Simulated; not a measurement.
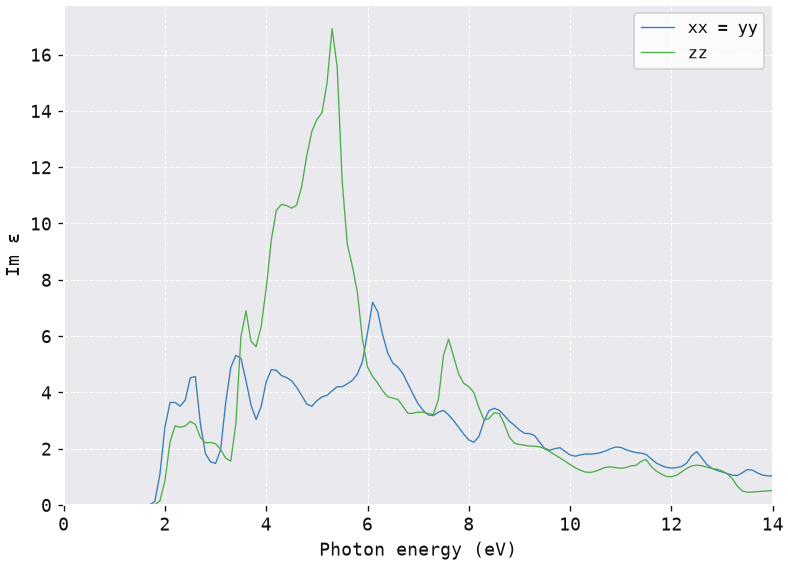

Imaginary part of the dielectric function from interband transitions, 15×15×15 mesh, 0.1 eV broadening.

System: HgPbO2, space group R-3m (No. 166), 4 atoms in the cell.

```
Hg Pb O
1.0
     1.96033    1.13179    6.50075
    -1.96033    1.13179    6.50075
     0.00000   -2.26359    6.50075
Hg Pb O
1 1 2
Direct
  0.00000 0.00000 0.00000
  0.50000 0.50000 0.50000
  0.10184 0.10184 0.10184
  0.89816 0.89816 0.89816
```

DFT PBE, scalar-relativistic, plane waves, PAW, no spin polarisation, 9×9×9 k mesh.

Question: Where does absorption set in?

Answer: The smallest direct gap is 1.92 eV; Im ε reaches a twentieth of its peak at about 1.9 eV.

Question: Does it absorb visible light at this level?

Answer: It absorbs visible light at this level: direct transitions start within the visible range (semilocal gaps are too small, so the true onset lies higher).

Question: Where are the main peaks of Im ε?

Answer: The most prominent peaks of Im ε (xx = yy) lie at 2.6 eV (4.6), 3.4 eV (5.3), 4.1 eV (4.8) and 6.1 eV (7.2). For zz they lie at 5.3 eV (17) and 7.6 eV (5.9).

Question: What does the number of distinct curves say about the crystal?

Answer: Two diagonal components agree and the third differs: the response is uniaxial.

Independent particles: no excitons or local fields. The structure was built from a prototype or by substitution, so it need not be a known phase. Spin-orbit coupling is left out, which matters for Pb and Hg.

The PBE single point behind this (4 atoms in its input) needed 2.9 min of wall time on one thread (processor not recorded). The program was a development build.
